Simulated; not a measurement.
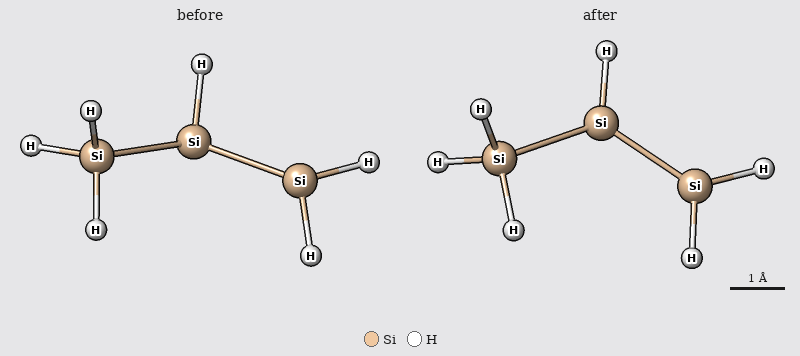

The structure of Si3H6 before (left) and after (right) a relaxation, at one scale.

Style: ball-and-stick. Shown at a tilt.

The calculation used an electronic-structure code, RKS PBE0-D4/def2-TZVP. Settings: force threshold 0.005 eV/Å; at most 200 steps.

Question: Describe what moved and what it gained.

Answer: A Si atom moves most after the best rigid fit: 0.47 Å. Largest moves by element: Si 0.47 Å, H 0.38 Å. Among the contacts that change: Si–Si 2.214 → 2.137 Å, H–Si 1.468 → 1.487 Å, Si–Si 2.296 → 2.313 Å, H–Si 1.488 → 1.483 Å. Among the angles between lasting bonds that change: Si–Si–H 107.8° → 120.7°, Si–Si–H 106.2° → 119.1°, H–Si–H 101.4° → 114.2°. After 12 accepted moves (13 points after the start) the energy has fallen by 20.3 kJ/mol. The largest force component goes from 0.72 to 0.0016 eV/Å. The line search rejected the trial step at point 12 of the run, counted from 0. Cost: 43 s on 2 threads of Intel Xeon Platinum 8488C (shared host).
